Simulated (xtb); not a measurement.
## CF3NOZr: geometry relaxation (part 1 of 3)

- system: CF3NOZr
- method: GFN2-xTB (xtb 6.7.1)

The geometry comes from this level: PBE0-D4/def2-TZVP.

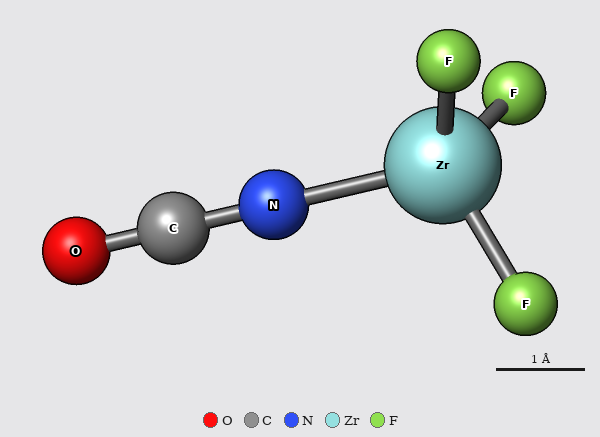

*The input geometry (ball-and-stick view, seen at a tilt). Sticks mark near contacts.*

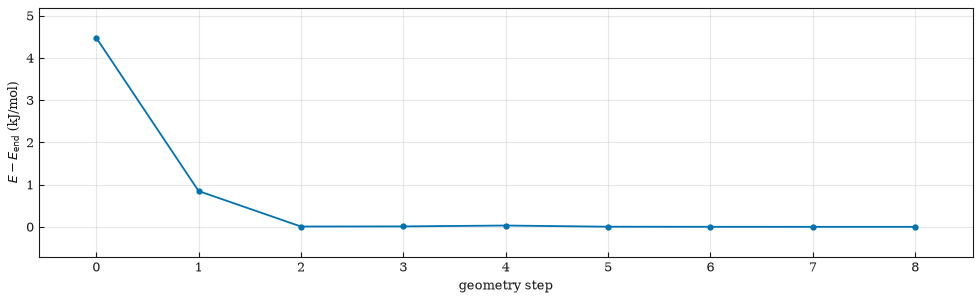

*Progress of the relaxation, step by step (steps are counted from 0).*

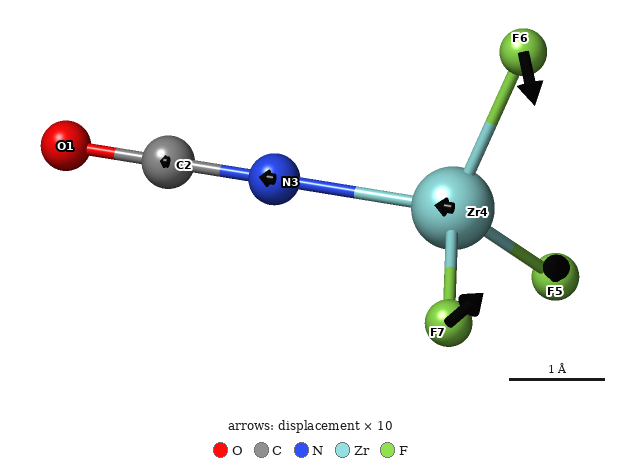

*The starting structure with the displacements as black arrows, magnified 10 times (ball-and-stick view, seen at a tilt). The two geometries are laid on each other by the best rigid fit.*

Over 8 geometry steps the energy falls by 4.48 kJ/mol. The largest moves after the best rigid fit, 0.058 Å, are those of F5, F6 and F7. By element the largest moves are F 0.058 Å, Zr 0.021 Å, N 0.018 Å, C 0.010 Å, O 0.006 Å. Among the contacts that change: Zr4–F5 1.892 → 1.854 Å, C2–N3 1.204 → 1.196 Å. (Atoms are counted from 1 in the order of the input.)

The input that produced these results follows, with the program's output.

Input (coord)
```
$coord
     -2.711568016226     -5.308807601911      1.740248788168  o
     -1.753665843653     -3.433632368445      1.124576016765  c
     -0.760047847324     -1.488348295755      0.485659614029  n
      0.911603882519      1.784846324709     -0.584870235572  zr
      4.459375708892      1.347941644696     -0.690316953326  f
     -0.256813780337      2.729898359634     -3.829907936779  f
      0.111115896128      4.368101937072      1.754799679327  f
$end
```

File .CHRG
```
0
```

File .UHF
```
0
```

Launched with:
```bash
xtb coord -o vtight | tee out.txt
```

Output
```
* xtb version 6.7.1
   ID    Z sym.   atoms
    1    8 o      1
    2    6 c      2
    3    7 n      3
    4   40 zr     4
    5    9 f      5-7

           -------------------------------------------------
          |                Calculation Setup                |
           -------------------------------------------------

          program call               : xtb coord -o vtight
          coordinate file            : coord
          omp threads                :                     1

           -------------------------------------------------
          |                 G F N 2 - x T B                 |
           -------------------------------------------------

      * Hamiltonian:
        H0-scaling (s, p, d)           1.850000    2.230000    2.230000
        zeta-weighting                 0.500000
      * Dispersion:
        s8                             2.700000
        a1                             0.520000
        a2                             5.000000
        s9                             5.000000
      * Repulsion:
        kExp                           1.500000    1.000000
        rExp                           1.000000
      * Coulomb:
        alpha                          2.000000
        third order                    shell-resolved
        anisotropic                    true
        a3                             3.000000
        a5                             4.000000
        cn-shift                       1.200000
        cn-exp                         4.000000
        max-rad                        5.000000

          ...................................................
          :                      SETUP                      :
          :.................................................:
          :  # basis functions                  34          :
          :  # atomic orbitals                  33          :
          :  # shells                           15          :
          :  # electrons                        40          :
          :  max. iterations                   250          :
          :  Hamiltonian                  GFN2-xTB          :
          :  restarted?                      false          :
          :  GBSA solvation                  false          :
          :  PC potential                    false          :
          :  electronic temp.          300.0000000     K    :
          :  accuracy                    1.0000000          :
          :  -> integral cutoff          0.2500000E+02      :
          :  -> integral neglect         0.1000000E-07      :
          :  -> SCF convergence          0.1000000E-05 Eh   :
          :  -> wf. convergence          0.1000000E-03 e    :
          :  Broyden damping             0.4000000          :
          :  net charge                          0          :
          :  unpaired electrons                  0          :
          ...................................................

 iter      E             dE          RMSdq      gap      omega  full diag
   1    -25.3124359 -0.253124E+02  0.960E+00    1.94       0.0  T
   2    -25.4414111 -0.128975E+00  0.472E+00    4.42       1.0  T
   3    -25.4454497 -0.403861E-02  0.287E+00    4.08       1.0  T
   4    -25.4452266  0.223053E-03  0.793E-01    3.79       1.0  T
   5    -25.4460581 -0.831475E-03  0.564E-01    3.86       1.0  T
   6    -25.4460263  0.318487E-04  0.237E-01    4.03       1.0  T
   7    -25.4461030 -0.767546E-04  0.917E-02    4.00       1.0  T
   8    -25.4461054 -0.236853E-05  0.877E-03    3.98       4.3  T
   9    -25.4461056 -0.191310E-06  0.607E-03    3.97       6.2  T
  10    -25.4461056 -0.224065E-08  0.316E-03    3.97      11.9  T
  11    -25.4461056 -0.297558E-08  0.262E-04    3.97     144.2  T
  12    -25.4461056 -0.154969E-10  0.181E-05    3.97    2086.1  T

   *** convergence criteria satisfied after 12 iterations ***

         #    Occupation            Energy/Eh            Energy/eV
      -------------------------------------------------------------
         1        2.0000           -0.8997379             -24.4831
       ...           ...                  ...                  ...
        14        2.0000           -0.5304279             -14.4337
        15        2.0000           -0.5280450             -14.3688
        16        2.0000           -0.5280387             -14.3687
        17        2.0000           -0.5262020             -14.3187
        18        2.0000           -0.5173899             -14.0789
        19        2.0000           -0.4672327             -12.7140
        20        2.0000           -0.4672325             -12.7140 (HOMO)
        21                         -0.3211853              -8.7399 (LUMO)
        22                         -0.3211849              -8.7399
        23                         -0.2894779              -7.8771
        24                         -0.2802720              -7.6266
        25                         -0.2802672              -7.6265
       ...                                ...                  ...
        33                          1.2327069              33.5437
      -------------------------------------------------------------
                  HL-Gap            0.1460472 Eh            3.9741 eV
             Fermi-level           -0.3942089 Eh          -10.7270 eV

 SCC (total)                   0 d,  0 h,  0 min,  0.012 sec
 SCC setup                      ...        0 min,  0.000 sec (  1.141%)
 Dispersion                     ...        0 min,  0.000 sec (  0.428%)
 classical contributions        ...        0 min,  0.000 sec (  0.164%)
 integral evaluation            ...        0 min,  0.002 sec ( 15.756%)
 iterations                     ...        0 min,  0.006 sec ( 52.952%)
 molecular gradient             ...        0 min,  0.003 sec ( 27.234%)
 printout                       ...        0 min,  0.000 sec (  2.149%)

         :::::::::::::::::::::::::::::::::::::::::::::::::::::
         ::                     SUMMARY                     ::
         :::::::::::::::::::::::::::::::::::::::::::::::::::::
         :: total energy             -25.290187959546 Eh    ::
         :: gradient norm              0.027631841122 Eh/a0 ::
         :: HOMO-LUMO gap              3.974146855140 eV    ::
         ::.................................................::
         :: SCC energy               -25.446102441225 Eh    ::
         :: -> isotropic ES            0.104114668025 Eh    ::
         :: -> anisotropic ES          0.002614939507 Eh    ::
         :: -> anisotropic XC          0.003128089198 Eh    ::
         :: -> dispersion             -0.003312034705 Eh    ::
         :: repulsion energy           0.155914481679 Eh    ::
         :: add. restraining           0.000000000000 Eh    ::
         :: total charge               0.000000000000 e     ::
         :::::::::::::::::::::::::::::::::::::::::::::::::::::

      -----------------------------------------------------------
     |                   =====================                   |
     |                        A N C O P T                        |
     |                   =====================                   |
     |               Approximate Normal Coordinate               |
     |                Rational Function Optimizer                |
      -----------------------------------------------------------
      -----------------------------------------------------------
     |                   =====================                   |
     |                        A N C O P T                        |
     |                   =====================                   |
     |               Approximate Normal Coordinate               |
     |                Rational Function Optimizer                |
      -----------------------------------------------------------

          ...................................................
          :                      SETUP                      :
          :.................................................:
          :   optimization level         verytight          :
          :   max. optcycles                   200          :
          :   ANC micro-cycles                  20          :
          :   degrees of freedom                15          :
          :.................................................:
          :   RF solver                   davidson          :
          :   write xtbopt.log                true          :
          :   linear?                        false          :
          :   energy convergence         0.1000000E-06 Eh   :
          :   grad. convergence          0.2000000E-03 Eh/α :
          :   maxmium RF displ.          1.0000000          :
          :   Hlow (freq-cutoff)         0.1000000E-01      :
          :   Hmax (freq-cutoff)         5.0000000          :
          :   S6 in model hess.         20.0000000          :
          ...................................................

generating ANC from exact Hessian ...
Using Lindh-Hessian (1995)
 Shifting diagonal of input Hessian by    1.0288908581588570E-002
 Lowest  eigenvalues of input Hessian
    0.010000    0.000000    0.000000    0.000000    0.000000    0.000000
    0.000000    0.010646    0.015148    0.020354    0.023481    0.028723
    0.030048    0.061913    0.160845    0.461083    0.685078    0.689936
 Highest eigenvalues
    0.461083    0.685078    0.689936    1.025128    1.141533    3.019556

........................................................................
.............................. CYCLE    1 ..............................
........................................................................

 iter      E             dE          RMSdq      gap      omega  full diag
   1    -25.4461056 -0.254461E+02  0.426E-06    3.97       0.0  T
   2    -25.4461056  0.177636E-13  0.299E-06    3.97   12630.8  T
   3    -25.4461056 -0.817124E-13  0.141E-06    3.97   26854.3  T
     SCC iter.                  ...        0 min,  0.002 sec
     gradient                   ...        0 min,  0.003 sec
 * total energy  :   -25.2901880 Eh     change       -0.3232969E-12 Eh
   gradient norm :     0.0276320 Eh/α   predicted     0.0000000E+00 (-100.00%)
   displ. norm   :     0.1392973 α      lambda       -0.2086250E-02
   maximum displ.:     0.1099158 α      in ANC's #5, #9, #10, ...

........................................................................
.............................. CYCLE    2 ..............................
........................................................................

 iter      E             dE          RMSdq      gap      omega  full diag
   1    -25.4577519 -0.254578E+02  0.724E-01    4.11       0.0  T
   2    -25.4577584 -0.648030E-05  0.449E-01    4.09       1.0  T
   3    -25.4577442  0.141763E-04  0.515E-02    4.07       1.0  T
   4    -25.4577617 -0.174978E-04  0.105E-02    4.07       3.6  T
   5    -25.4577618 -0.799138E-07  0.816E-03    4.07       4.6  T
   6    -25.4577618 -0.865447E-08  0.277E-03    4.07      13.6  T
   7    -25.4577618 -0.622029E-08  0.521E-04    4.07      72.5  T
   8    -25.4577618 -0.176044E-09  0.142E-04    4.07     265.3  T
     SCC iter.                  ...        0 min,  0.004 sec
     gradient                   ...        0 min,  0.003 sec
 * total energy  :   -25.2915709 Eh     change       -0.1382972E-02 Eh
   gradient norm :     0.0119992 Eh/α   predicted    -0.1063366E-02 ( -23.11%)
   displ. norm   :     0.0683421 α      lambda       -0.6194656E-03
   maximum displ.:     0.0419327 α      in ANC's #10, #9, #5, ...

........................................................................
.............................. CYCLE    3 ..............................
........................................................................

 iter      E             dE          RMSdq      gap      omega  full diag
   1    -25.4619375 -0.254619E+02  0.246E-01    4.14       0.0  T
   2    -25.4619422 -0.477348E-05  0.184E-01    4.12       1.0  T
   3    -25.4619368  0.543868E-05  0.390E-02    4.10       1.0  T
   4    -25.4619412 -0.441669E-05  0.187E-02    4.11       2.0  T
   5    -25.4619430 -0.177166E-05  0.295E-03    4.11      12.8  T
   6    -25.4619430 -0.456327E-08  0.647E-04    4.11      58.4  T
   7    -25.4619430 -0.132172E-08  0.333E-04    4.11     113.6  T
     SCC iter.                  ...        0 min,  0.003 sec
     gradient                   ...        0 min,  0.003 sec
 * total energy  :   -25.2918908 Eh     change       -0.3198859E-03 Eh
   gradient norm :     0.0018479 Eh/α   predicted    -0.3111793E-03 (  -2.72%)
   displ. norm   :     0.0137821 α      lambda       -0.5593225E-05
   maximum displ.:     0.0097077 α      in ANC's #1, #2, #3, ...

........................................................................
.............................. CYCLE    4 ..............................
........................................................................

 iter      E             dE          RMSdq      gap      omega  full diag
   1    -25.4611468 -0.254611E+02  0.463E-02    4.11       0.0  T
   2    -25.4611472 -0.342419E-06  0.265E-02    4.11       1.4  T
   3    -25.4611467  0.431857E-06  0.131E-02    4.10       2.9  T
   4    -25.4611474 -0.650070E-06  0.475E-03    4.10       8.0  T
   5    -25.4611474 -0.312957E-08  0.969E-04    4.11      39.0  T
   6    -25.4611474 -0.763148E-09  0.269E-04    4.11     140.3  T
     SCC iter.                  ...        0 min,  0.003 sec
     gradient                   ...        0 min,  0.003 sec
 * total energy  :   -25.2918898 Eh     change        0.1048272E-05 Eh
   gradient norm :     0.0010592 Eh/α   predicted    -0.2796593E-05 (-366.78%)
   displ. norm   :     0.0257212 α      lambda       -0.9474551E-05
   maximum displ.:     0.0194217 α      in ANC's #1, #2, #3, ...

........................................................................
.............................. CYCLE    5 ..............................
........................................................................

 iter      E             dE          RMSdq      gap      omega  full diag
   1    -25.4604643 -0.254605E+02  0.597E-02    4.10       0.0  T
   2    -25.4604645 -0.283516E-06  0.359E-02    4.10       1.1  T
   3    -25.4604639  0.675369E-06  0.150E-02    4.10       2.5  T
   4    -25.4604647 -0.854646E-06  0.487E-03    4.10       7.8  T
   5    -25.4604647 -0.446768E-08  0.877E-04    4.10      43.1  T
   6    -25.4604647 -0.413127E-09  0.269E-04    4.10     140.3  T
     SCC iter.                  ...        0 min,  0.003 sec
     gradient                   ...        0 min,  0.003 sec
 * total energy  :   -25.2918818 Eh     change        0.7947750E-05 Eh
   gradient norm :     0.0029970 Eh/α   predicted    -0.4736935E-05 (-159.60%)
   displ. norm   :     0.0099803 α      lambda       -0.1684395E-04
   maximum displ.:     0.0067233 α      in ANC's #1, #2, #9, ...
```

Timing: the xtb run behind this (7 atoms in its input) took 0.13 s of wall time on one thread of Intel Xeon at 2.7 GHz. The host was shared, so the time is rough.
